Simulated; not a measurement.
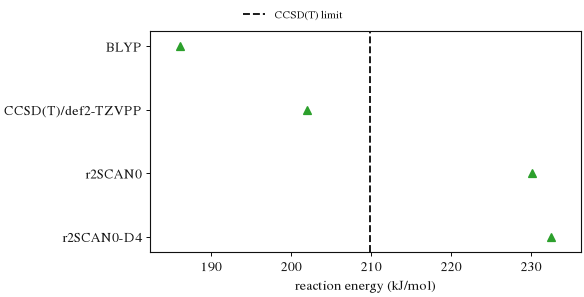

Electronic reaction energy of CH₇ClOSi₂ (CO[SiH2][SiH2]Cl) → CH₅ClOSi (CO[SiH2]Cl) + SiH₂ ([SiH2]) [singlet] (SMILES in brackets) at several levels (functionals in def2-TZVPP unless a basis is named), isolated molecules at PBE0-D4 triple-zeta geometries, minima by their frequencies, no zero-point or thermal terms. The line is frozen-core CCSD(T) at the basis limit (MP2 extrapolated from triple and quadruple zeta, plus CCSD(T) less MP2 in a smaller set). No dispersion term is added to BLYP and r2SCAN0. The distance of CCSD(T)/def2-TZVPP to the limit includes basis error. The limit lies 7.9 kJ/mol from CCSD(T)/def2-TZVPP, so the line itself is uncertain by a part of that.

### What range do the values span, the line included?

From 186.1 kJ/mol (BLYP) to 232.6 kJ/mol (r2SCAN0-D4).

### Which level comes closest to the line (CCSD(T) limit), and which misses most?

Closest CCSD(T)/def2-TZVPP (202.0 kJ/mol), against 209.9 kJ/mol; farthest BLYP (186.1 kJ/mol).

Note: one conformer of each flexible molecule.
